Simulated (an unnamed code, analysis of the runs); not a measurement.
# A defect in a wire: Ir wire along [110], 2 atoms a period, Pt in place of one Ir, part 4 of 4

What does the defect do to the conductance?

unnamed code; DFT PBE, plane waves, PAW; relaxation of a wire's period (the session's first sound run).

So far, conductance of the lead as this run defines it (G₀): step 3 (the perfect wire) 7.98.

## 5. Transmission

This step: DFT PBE, plane waves, PAW; transmission of a junction in a wire (unnamed code).

The cell is now read as a scatterer between two semi-infinite leads, named by two sites one period apart. The scattering states in its self-consistent potential are matched to the leads' states at each energy. One point across is taken, as for a wire in vacuum.

File input.yaml:

```yaml
crystal:
  lattice:
    - [8.735, 0.0, 0.0]
    - [0.0, 8.168, 0.0]
    - [0.0, 0.0, 21.9721638199]
  atoms:
    - { symbol: Ir, position: [0.393497795, 0.424336134, -1.0e-10], spin: 0.52 }
    - { symbol: Ir, position: [0.606502205, 0.575694672, 0.0555555559], spin: 0.52 }
    - { symbol: Ir, position: [0.393497795, 0.424336134, 0.1111111109], spin: 0.52 }
    - { symbol: Ir, position: [0.606502205, 0.575694672, 0.1666666669], spin: 0.52 }
    - { symbol: Ir, position: [0.393497795, 0.424336134, 0.2222222219], spin: 0.52 }
    - { symbol: Ir, position: [0.606502205, 0.575694672, 0.2777777779], spin: 0.52 }
    - { symbol: Ir, position: [0.4531954413, 0.3626739531, 0.3332070017] }
    - { symbol: Ir, position: [0.5257809659, 0.6194017462, 0.3851247082] }
    - { symbol: Pt, position: [0.383304016, 0.3888650029, 0.4495211543] }
    - { symbol: Ir, position: [0.6015897434, 0.5586562726, 0.4907685423], spin: -0.05 }
    - { symbol: Ir, position: [0.4647033968, 0.3546571248, 0.5616357259], spin: -0.14 }
    - { symbol: Ir, position: [0.5475252939, 0.620292176, 0.6018432693], spin: -0.16 }
    - { symbol: Ir, position: [0.393497795, 0.424336134, 0.6666666669], spin: 0.52 }
    - { symbol: Ir, position: [0.606502205, 0.575694672, 0.7222222219], spin: 0.52 }
    - { symbol: Ir, position: [0.393497795, 0.424336134, 0.7777777779], spin: 0.52 }
    - { symbol: Ir, position: [0.606502205, 0.575694672, 0.8333333329], spin: 0.52 }
    - { symbol: Ir, position: [0.393497795, 0.424336134, 0.8888888889], spin: 0.52 }
    - { symbol: Ir, position: [0.606502205, 0.575694672, 0.9444444444], spin: 0.52 }
magnetization:
  spin_polarized: true
kpoints:
  mp_grid: { grid: [1, 1, 4] }
scf:
  occupations: { method: fermi_dirac, width: 0.05 }
hamiltonian:
  xc: pbe
output:
  transmission:
    e_range: [-1.26, 1.26]
    de: 0.035
    kmesh: [1, 1]
    reduced_basis: true
    leads: [[16, 0]]
  dos: { projected: true, e_range: [-4, 3] }
  write_potential: true
  write_density: true
  volumetric_format: npy
  elf: true
basis:
  ecutwfc: "350 eV"
```

On the command line:

```bash
dft run input.yaml --threads 4 --pin off --max-ram 16384MiB --backend cpu --events-out ev --progress --plain --runs-dir out
```

Numbers of over 12 decimals in the logs are rounded to 6 here.

The log of the run:

```text
[...]
Crystal: 18 atoms, lattice volume = 1567.659 Å³
Basis set: ecut = 350 eV, 23345 PW (Γ)
Bands: 189, of which v1, the nominal top of the filled ones, is band 154 counted from 1 (153 counted from 0)
Symmetry: 1 space group operations
[...]
k-points: 3 of 4 (time reversal used)
[...]
Starting moments: Σ|m| = 6.59 μB on 15 of 18 sites
[...]
SCF iter   1: F=—  HF=-215371.656406 eV  |F-HF|=—  |Δ(HF+E_count)|=         —  Δρ=1.75e-2 (↑1.75e-2 ↓1.74e-2)  dr2=4.15e1  dr2_m=1.59e-1  M=5.323 μB ∫|m|=6.022 μB  β_m=0.30  ethr=3.10e-3  ⟨swp⟩=6.5  Hψ=4120  notcnv=0  defer=35
[...]
SCF iter  30: F=-215372.638360 eV  HF=-215372.638360 eV  |F-HF|=4.47e-8  |Δ(HF+E_count)|=   3.81e-9  Δρ=8.43e-7 (↑6.67e-7 ↓8.43e-7)  dr2=5.23e-8  dr2_m=5.60e-9  M=8.633 μB ∫|m|=9.947 μB  ethr=3.26e-11  ⟨swp⟩=18.3  Hψ=4224  notcnv=0
SCF 1 converged in 30 iterations: F = -215372.638360 eV  dr2 = 5.23e-8
[...]
transmission: 50 of 300 steps passed
transmission: 75 of 300 steps passed
[...]
transmission: 300 of 300 steps passed
[...]
SCF iter   4: F=—  HF=-215372.637531 eV  |F-HF|=—  |Δ(HF+E_count)|=   1.19e-2  Δρ=9.38e-5 (↑4.46e-5 ↓9.38e-5)  dr2=2.60e-3  dr2_m=1.44e-5  M=9.412 μB ∫|m|=9.626 μB  ethr=3.26e-7  ⟨swp⟩=1.0  Hψ=2704  notcnv=0
an SCF along what the orbitals of the run's state read of its open shells (or to have them read: on a GPU, or by another smearing), with the run's symmetry operations kept, reached no lower state that the run goes on to. This is no proof of a minimum
WARN: The output density's exchange-correlation potential varies sharply where the density is thin. Do not read a vacuum level from v_tot or v_xc, or from such a field of the output density. On a cell that repeats whose density bears no net charge and no dipole along the vacuum's axis use v_es (v_loc + v_h of the components); under efield.dipole_correction with no amplitude use v_es + v_field, which holds any externa [...]
SCF converged after 30 iterations
Magnetization: 8.6326 μB (157.8163 up, 149.1837 down)
Absolute magnetization: 9.9504 μB (∫|ρ↑−ρ↓|, with the PAW one-centre terms)
[...]
Per-site moments (μB) at R_I (Å): [(0.686100, 1.007058), (0.702350, 1.007058), (0.650050, 1.007058), (0.523676, 1.007058), (0.389276, 1.007058), (0.257798, 1.007058), (0.136920, 1.018842), (0.121668, 1.016522), (-0.000135835, 1.041948), (-0.031899, 1.016522), (-0.183317, 1.011381), (-0.212937, 1.011381), (0.200704, 1.007058), (0.516277, 1.007058), (0.588144, 1.007058), (0.685709, 1.007058), (0.705754, 1.007058), (0.683634, 1.007058)]
Free energy (F): -215372.638360 eV
[...]
Internal energy: -215372.290258 eV  (E = F + TS)
E sigma→0 (E₀):  -215372.464309 eV
Entropy (-TS):   -0.348102 eV (-19.339 meV/atom)
Fermi energy:    -0.363074 eV
[...]
--- Band table (eV; the first three rows and the last of 6) ---
  k-point 0 ↑: bands = [... 150 lower, -0.6913, -0.6238, -0.6028, -0.5888, -0.5566, -0.4955, -0.4399, -0.4278, ... 31 higher]
  k-point 1 ↑: bands = [... 150 lower, -0.6716, -0.6168, -0.5753, -0.5406, -0.5127, -0.4996, -0.4314, -0.3948, ... 31 higher]
  k-point 2 ↑: bands = [... 150 lower, -0.6678, -0.6376, -0.5814, -0.5220, -0.5051, -0.4779, -0.3961, -0.3642, ... 31 higher]
  k-point 2 ↓: bands = [... 150 lower, -0.2857, -0.2690, -0.2003, -0.1371, -0.1039, -0.0556, -0.0200, 0.0170, ... 31 higher]
--- Transmission ---
  basis      : 527 plane waves across, 25 finite elements along
  points     : 1, standing for a mesh of 1 x 1
[...]
crystal 0  : Ir2, at the sites [16, 0], period 2.4414 Å, over 14.65 Å; its Hamiltonian steps by up to 80.9 meV: too much for a lead, lay more layers or, if its atoms are ordered, name the step of that order
[...]
filled         : 17.1 meV under the level at which it is neutral
    channels       : 7.000000e0 up, 8.000000e0 down
[...]
junction   : crystal 0 to crystal 0, -0.61 to 18.92 Å
    transmission   : 2.449128e0 up, 2.075822e0 down
    error estimate : 5.952445e-4 up, 1.699404e-3 down from the reduction of the transverse basis, at the most 9.550578e-2 at 0.420000 eV
    conductance    : 2.5651e14 S/m² at 300 K (2.5244e14 on every other energy)
    error estimate : 1.6 % from the energy spacing and 0.2 % from band edges of the leads and from resonances (wavevectors taken as independent; lower de), 0.1 % from the reduction of the transverse basis, 14.0 % from the steps of its leads' Hamiltonians or their offsets (lay more layers), 0.0 % from the distance to neutral
    resistance     : 2.6675e-3 Ω µm² beyond half of each lead's own
```

It took 7.8 min on 4 threads of Arm Neoverse V1, shared host; peak memory 4.5 GiB.

Numbers from this step:

```yaml
energy_at_zero_smearing: -215372.4643 eV
total_moment: 8.633 μB
absolute_moment: 9.950 μB
transmission_at_the_energy_nearest_the_fermi_level_spin_up: 2.449
transmission_at_the_energy_nearest_the_fermi_level_spin_down: 2.076
channels_at_the_energy_nearest_the_fermi_level_spin_down: 8
step_of_the_lead_s_hamiltonian: 80.9 meV
conductance_of_the_junction: 2.362 G₀
```

Table of transmission by energy, zero at the Fermi level:

| energy (eV) | spin up | spin down |
| --- | --- | --- |
| -1.190 | 3.10 | 2.23 |
| -1.085 | 2.75 | 2.06 |
| -1.015 | 2.03 | 2.36 |
| -0.910 | 2.21 | 2.52 |
| -0.805 | 2.00 | 2.74 |
| -0.700 | 2.19 | 2.83 |
| -0.595 | 1.94 | 2.68 |
| -0.525 | 2.59 | 2.44 |
| -0.490 | 2.42 | 2.35 |
| -0.385 | 2.71 | 2.05 |
| -0.315 | 2.67 | 1.42 |
| -0.245 | 2.75 | 0.969 |
| -0.210 | 2.60 | 1.67 |
| -0.105 | 2.60 | 2.29 |
| 0.000 | 2.45 | 2.08 |
| 0.105 | 2.21 | 2.56 |
| 0.210 | 1.72 | 2.57 |
| 0.315 | 2.37 | 2.84 |
| 0.350 | 2.48 | 2.86 |
| 0.385 | 2.22 | 2.87 |
| 0.455 | 2.82 | 2.92 |
| 0.490 | 2.81 | 3.01 |
| 0.525 | 2.76 | 3.03 |
| 0.595 | 2.52 | 3.00 |
| 0.700 | 2.05 | 2.85 |
| 0.805 | 2.20 | 2.41 |
| 0.910 | 2.30 | 1.17 |
| 1.015 | 2.27 | 2.28 |
| 1.085 | 2.25 | 2.24 |
| 1.190 | 2.14 | 2.09 |

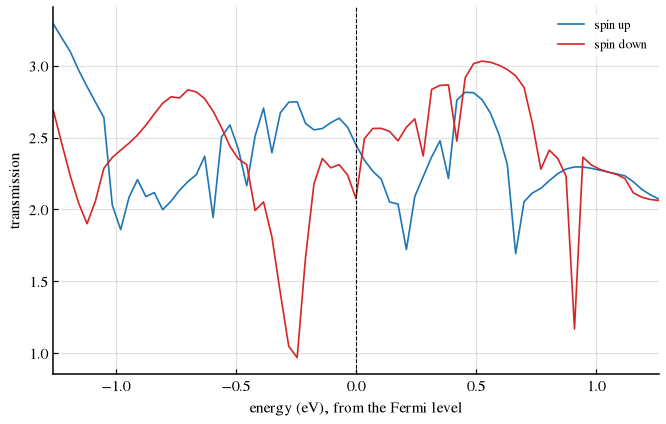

Transmission against energy.

Table of open channels of the lead by energy, zero at the Fermi level:

| energy (eV) | spin up | spin down |
| --- | --- | --- |
| -1.190 | 8 | 5 |
| -1.085 | 8 | 7 |
| -1.015 | 6 | 7 |
| -0.910 | 7 | 7 |
| -0.805 | 6 | 7 |
| -0.700 | 8 | 8 |
| -0.595 | 8 | 8 |
| -0.490 | 7 | 8 |
| -0.385 | 7 | 7 |
| -0.315 | 7 | 7 |
| -0.210 | 7 | 8 |
| -0.105 | 7 | 8 |
| 0.000 | 7 | 8 |
| 0.105 | 7 | 9 |
| 0.210 | 5 | 7 |
| 0.315 | 5 | 7 |
| 0.385 | 5 | 7 |
| 0.490 | 5 | 7 |
| 0.595 | 5 | 7 |
| 0.700 | 4 | 7 |
| 0.805 | 4 | 5 |
| 0.910 | 4 | 3 |
| 1.015 | 4 | 5 |
| 1.085 | 4 | 5 |
| 1.190 | 3 | 4 |

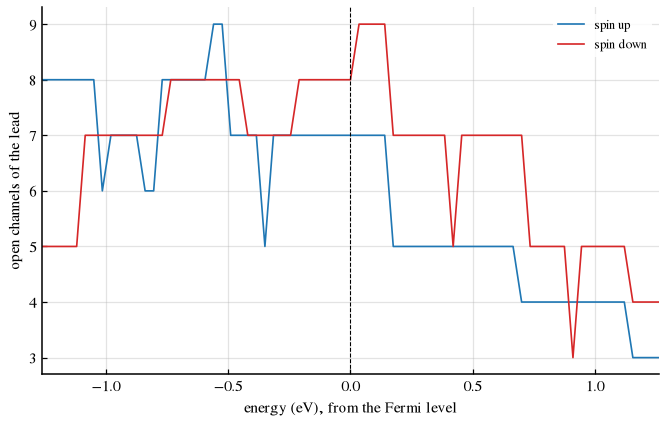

Open channels of the lead, plotted against energy.

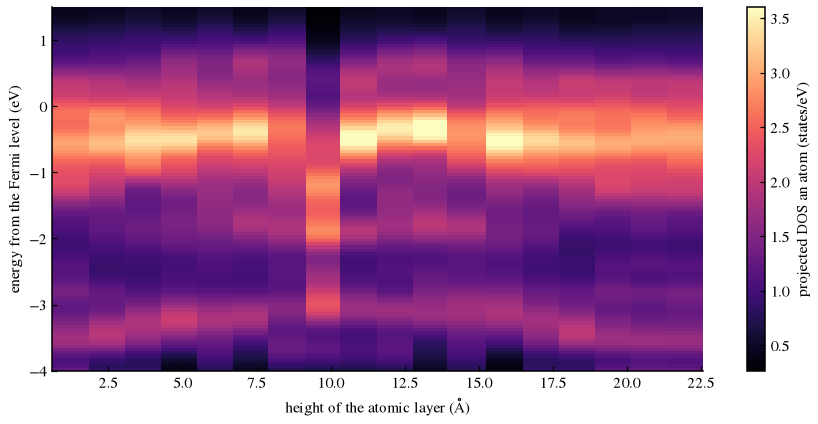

Projected DOS an atom over height of the atomic layer and energy from the Fermi level.  broadened by a Gaussian of 0.15 eV, since few k-points sample the long cell.

Site moment by atom:

| atom | site moment (μB) |
| --- | --- |
| Ir1 | 0.686 |
| Ir2 | 0.702 |
| Ir3 | 0.650 |
| Ir4 | 0.524 |
| Ir5 | 0.389 |
| Ir6 | 0.258 |
| Ir7 | 0.137 |
| Ir8 | 0.122 |
| Pt9 | 0.000 |
| Ir10 | -0.032 |
| Ir11 | -0.183 |
| Ir12 | -0.213 |
| Ir13 | 0.201 |
| Ir14 | 0.516 |
| Ir15 | 0.588 |
| Ir16 | 0.686 |
| Ir17 | 0.706 |
| Ir18 | 0.684 |

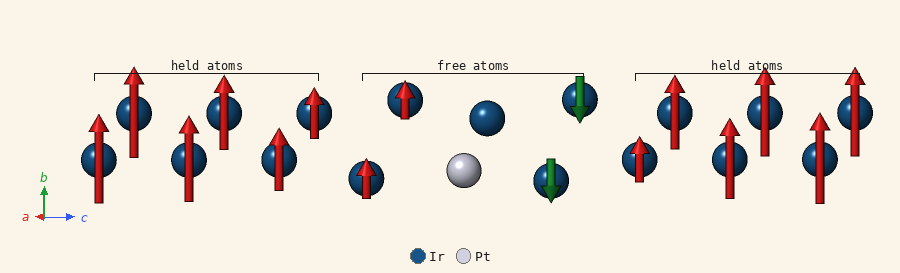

Site moment as arrows, the longest 0.706 μB. Up and down stand for the sign. Arrows give size and sign along the axis of quantisation, drawn up and down the page. Each arrow also spans its atom, so small moments look longer than they are. The two directions have two colours.

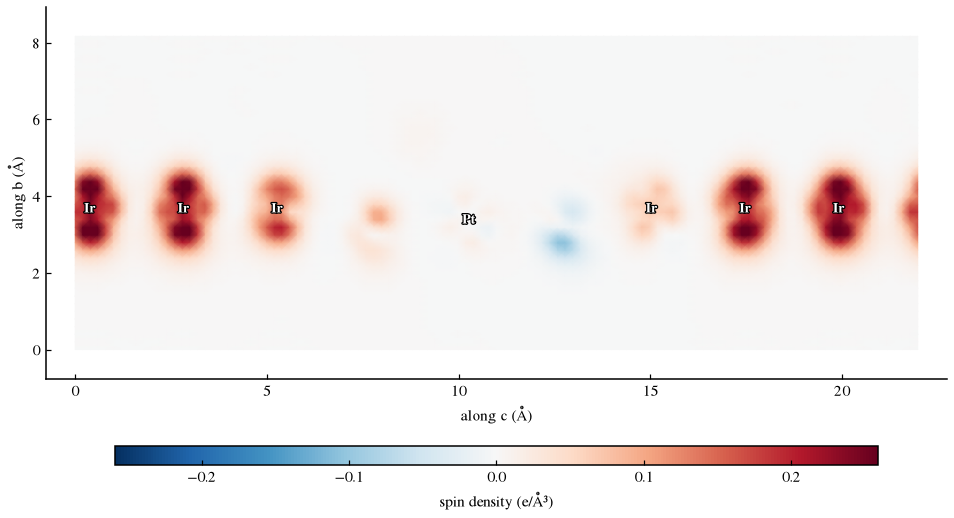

Spin density in the cb plane at fractional x = 0.383, with atoms of Ir and Pt within 0.2 Å of it.

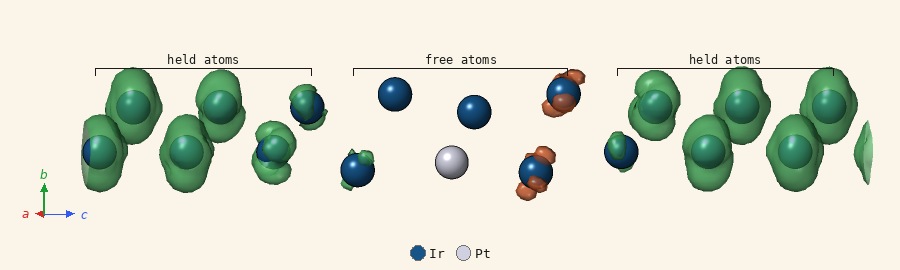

Surfaces of spin density = ±0.092 e/Å³, which hold about 50 % of the integral of its size. The two colours are the two signs.

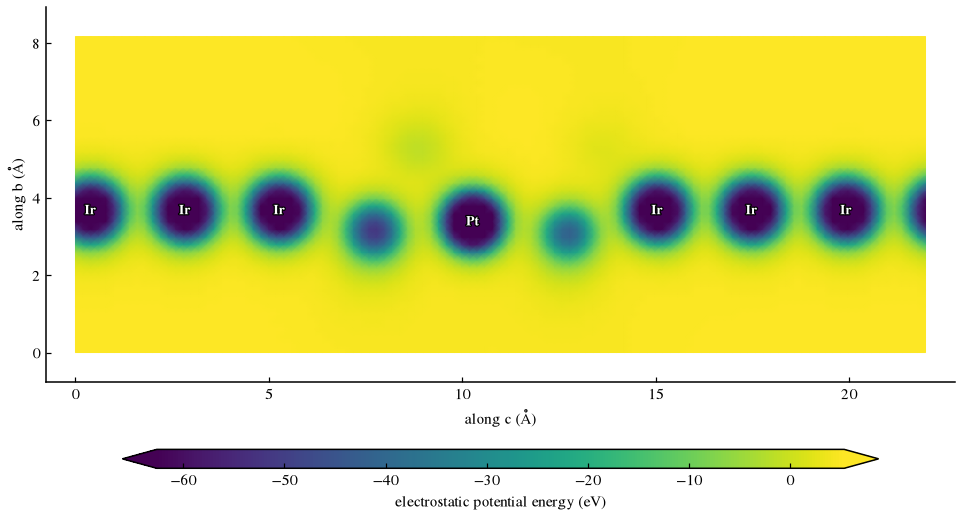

Electrostatic potential energy in the cb plane at fractional x = 0.383, with atoms of Ir and Pt within 0.2 Å of it. With pseudopotentials it is smooth inside the atoms' cores, unlike the true potential.

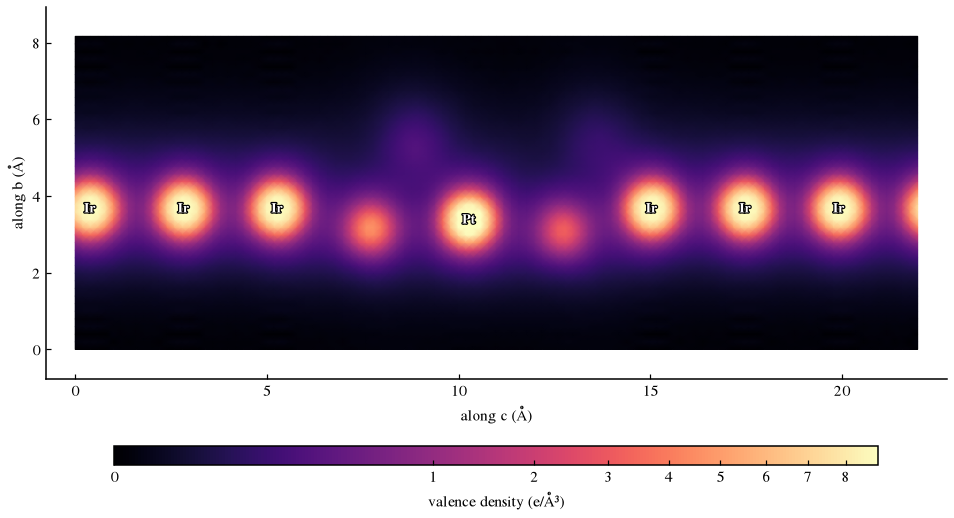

Valence density in the cb plane at fractional x = 0.383, with atoms of Ir and Pt within 0.2 Å of it. It is the smooth field of the valence electrons, not physical close to the nuclei. The colour scale is stretched toward low values.

By hand: the program gives 2.5651 × 10^14 S/m² over the cell's cross-section of 71.35 Å² = 7.135 × 10^-19 m², so one cell conducts 1.830 × 10^-4 S. Divided by G0 = 2e²/h = 7.748 × 10^-5 S this is 2.36 G0, a resistance of 5.46 kΩ.

The conductance is 2.36 G₀, with 7 spin-up and 8 spin-down channels open in the lead. The lead's Hamiltonian steps by 80.9 meV, which the program calls too much for a lead. The largest term of the program's error estimate is 14 %.

## 6. Conductance and thermopower from T(E)

This step: Landauer integrals over the computed T(E), interpolated linearly between its energies (analysis of the runs above).

Conductance and thermopower are moments of T(E) over the thermal window; sliding the window along E stands for a gate that leaves T(E) rigid.

Numbers from this step:

- conductance at 300 K, interpolated from T(E): 2.369 G₀
- thermopower at 300 K: 0.7783 μV/K
- Lorenz number over L0: 1.014
- spin polarisation of the transmission: 8.250 %

T(E) held rigid; rough near sharp steps of T(E). The conductance at 300 K by shift of the leads' level:

| shift of the leads' level (eV) | conductance at 300 K (G₀) |
| --- | --- |
| -0.8 | 2.40 |
| -0.6 | 2.47 |
| -0.4 | 2.26 |
| -0.2 | 2.18 |
| 0.0 | 2.37 |
| 0.2 | 2.26 |
| 0.4 | 2.65 |
| 0.6 | 2.70 |
| 0.8 | 2.28 |

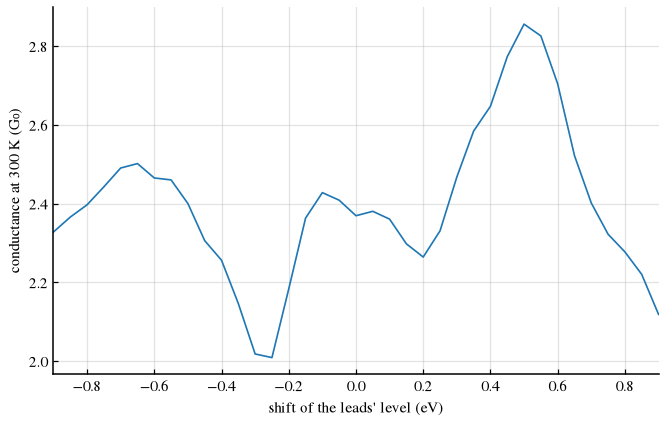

Conductance at 300 K, plotted against shift of the leads' level.

T(E) held rigid; rough near sharp steps of T(E). Thermopower at 300 K against shift of the leads' level:

| shift of the leads' level (eV) | thermopower at 300 K (μV/K) |
| --- | --- |
| -0.900 | -3.01 |
| -0.750 | -2.84 |
| -0.600 | 1.39 |
| -0.500 | 5.21 |
| -0.350 | 8.49 |
| -0.200 | -12.4 |
| -0.050 | 2.02 |
| 0.050 | 0.0174 |
| 0.200 | -1.05 |
| 0.350 | -4.62 |
| 0.500 | -1.18 |
| 0.600 | 8.23 |
| 0.750 | 4.32 |
| 0.900 | 1.78 |

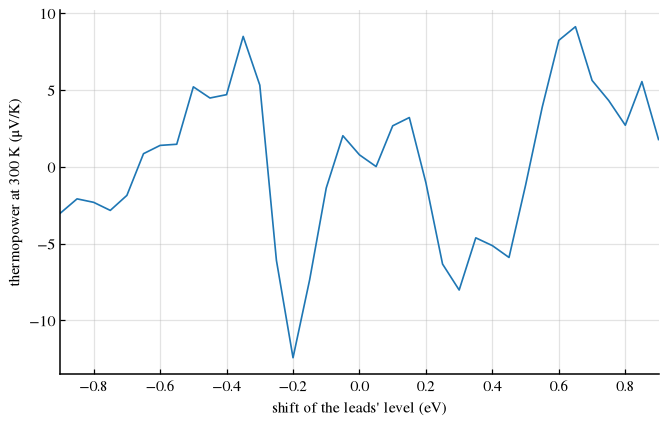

Thermopower at 300 K, plotted against shift of the leads' level.

The two levels move by half the bias each and T(E) is held rigid. The current from the zero-bias T(E) by bias:

| bias (V) | current from the zero-bias T(E) (μA) |
| --- | --- |
| 0.000 | 0 |
| 0.100 | 18.4 |
| 0.200 | 37.0 |
| 0.300 | 55.4 |
| 0.400 | 73.0 |
| 0.500 | 90.0 |
| 0.600 | 107 |
| 0.700 | 125 |
| 0.800 | 144 |
| 0.900 | 163 |
| 1.000 | 183 |
| 1.100 | 203 |
| 1.200 | 224 |
| 1.300 | 243 |
| 1.400 | 263 |
| 1.500 | 281 |
| 1.600 | 300 |
| 1.700 | 318 |
| 1.800 | 335 |
| 1.900 | 352 |

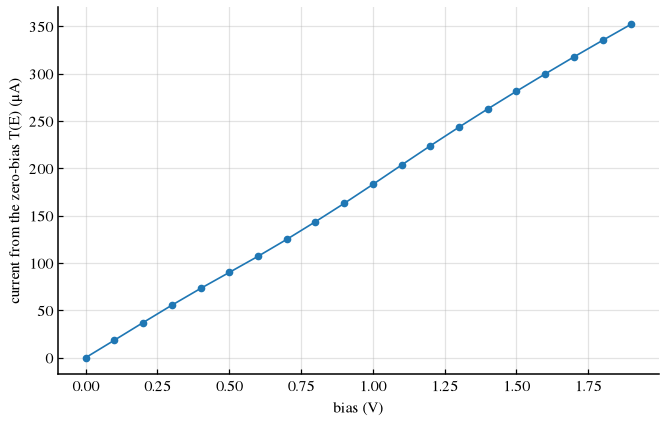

Current from the zero-bias T(E), plotted against bias.

By hand, Mott's formula: S = −(π²k²T/3e) d ln T/dE, and π²k²T/3e = 7.33 μV/K × eV at 300 K. The computed T is 4.95 at -0.070 eV and 4.83 at +0.070 eV (both spins added), so d ln T/dE ≈ -0.172 per eV and S ≈ 1.26 μV/K, against 0.778 from the integrals.

The thermopower is 0.778 μV/K. The Lorenz ratio is 1.01, where the Wiedemann-Franz law gives 1. Moving the level by up to 0.1 eV either way gives -1.4 to 2.7 μV/K.

## 7. Outcome

| Property | Result |
| --- | --- |
| conductance of the perfect wire | 7.98 G₀ |
| conductance, Pt in place of one Ir | 2.36 G₀ |
| thermopower, Pt in place of one Ir | 0.778 μV/K |

What this shows: Summed over the computed window, 38 % of the lead's open channels pass the defect; the conductance at 300 K is 2.36 G₀. With Pt in place of one Ir, 31 % of the conductance of that run's own lead (7.64 G₀) is left. Transport is coherent and elastic here: the atoms are frozen, so scattering by vibrations plays no part. In the perfect wire the moments were started parallel, and no opposed start was run. With Pt in place of one Ir several atoms of the wire itself moved far in the relaxation, so the changed stretch between the held leads may scatter as well as the defect. The free region is short: held atoms still bear up to 1.8 eV/Å after a relaxation. Spin-orbit coupling is left out, which matters for the bands of heavy atoms. No search over magnetic orders was made; another may lie lower. In 1 run the program finds the step of the lead's Hamiltonian too large, so longer leads may change the transmission. One term of the program's error estimate for a conductance, of a junction or of the perfect wire, reaches 14 % in this session. A cutoff under the files' recommended one was taken to save time; its effect on T(E) was not tested here.

[Logs are printed without paths, hosts, clocks, repeated set-up lines and the standing remarks that a program may print on its own settings, such as how far it seeks lower states.]

[Hosts, paths, dates, database ids (printed as entryN), source tags and the programs' standing remarks are cut or masked in the printed files.]
